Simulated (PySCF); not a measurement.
C7H3MoNO5 (Mo(CNMe)(CO)5)

Input file:

```
{"job": {"kind": "uv", "xc": "CAM-B3LYP", "basis": "def2-SVPD", "ip": false, "nstates": 10}, "charge": 0, "multiplicity": 1}
Mo    -0.007605     0.001582    -1.183304
C     -0.004250     0.000655     0.924439
N     -0.004189    -0.000053     2.095275
C      0.010068    -0.001094     3.498611
H      0.537068     0.888726     3.874039
H      0.523542    -0.899265     3.872917
H     -1.018329     0.006887     3.889895
C     -0.008496    -0.001106    -3.214077
O     -0.007640    -0.004931    -4.359763
C      2.038979    -0.009487    -1.173782
O      3.182876    -0.016375    -1.168761
C     -2.053900     0.012594    -1.169477
O     -3.198024     0.016457    -1.159350
C      0.006423     2.047803    -1.174728
O      0.013214     3.191756    -1.165667
C     -0.018149    -2.045420    -1.167492
O     -0.020126    -3.189322    -1.158524
```

Command:

```sh
OMP_NUM_THREADS=2 python probes_run.py task.json out
```

Geometry: PBE0-D3(BJ)/def2-SVP; core potentials replace the inner electrons of Mo.

These are results of CAM-B3LYP/def2-SVPD, SCF density, gas phase, scalar-relativistic core potentials on the heavy atoms (PySCF 2.14.0), not measurements.

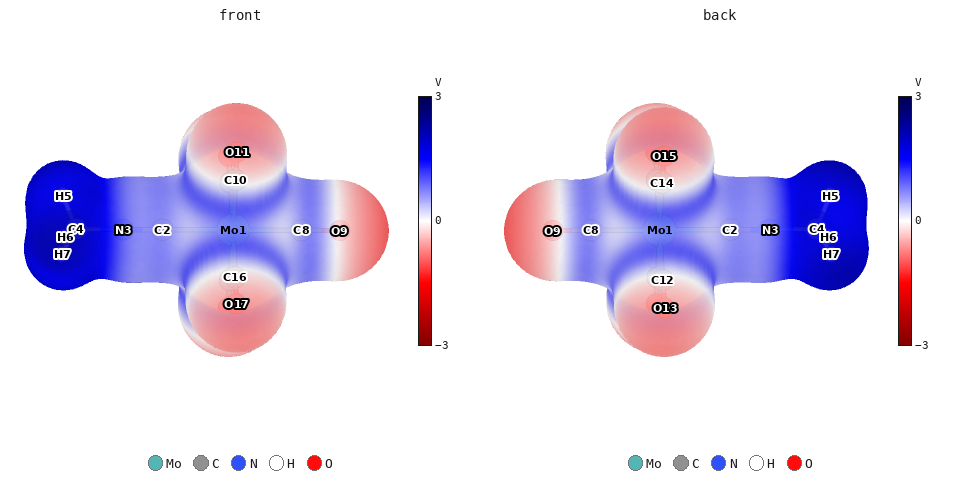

Figure 1. The molecular electrostatic potential painted on the density surface at 0.004 e/bohr³, seen from the front and from behind; the colour scale runs from red (negative) to blue (positive).

Which sites attract a positive test charge, and which a negative one?

Answer. A positive charge is drawn to the negative regions and a negative charge to the positive ones. The most negative region (about −0.9 V) lies over O9, the most positive (about +2.1 V) over H5, H6 and H7.

What dipole moment does the calculation give?

Answer. Its dipole moment is 6.23 D.

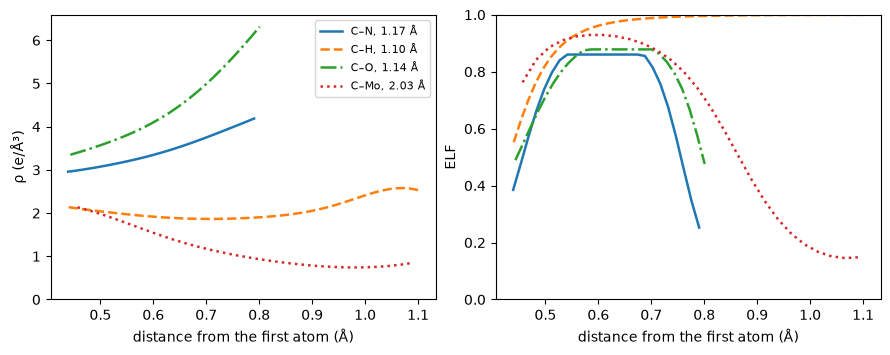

Figure 2. Electron density and ELF along straight lines between neighbouring atoms. The curves leave out the atomic cores.

What can be read from the curves?

Answer. C–N (1.17 Å): ρ at the midpoint is about 3.3 e/Å³; the ELF peaks at about 0.85 between the atoms: a short, multiple covalent bond.
C–H (1.10 Å): ρ is about 2 e/Å³ halfway; the ELF climbs to about 1 towards the hydrogen, as it does in any bond to H (an ordinary covalent bond to hydrogen).
C–O (1.14 Å): ρ is about 3.9 e/Å³ halfway; the ELF peaks at about 0.90 between the atoms (a short, multiple covalent bond).
C–Mo (2.03 Å): ρ is about 0.75 e/Å³ halfway; the ELF peaks at about 0.95 in the valence shell of C, 0.6 Å from its nucleus, and is about 0.15 at the midpoint.

Time and hardware: the TDDFT CAM-B3LYP/def2-SVPD run behind this (17 atoms in its input) took 98 s of wall time on 2 threads of Intel Xeon 6975P-C, with a peak memory of 2.7 GiB. The host was shared with other jobs, which can slow a run.
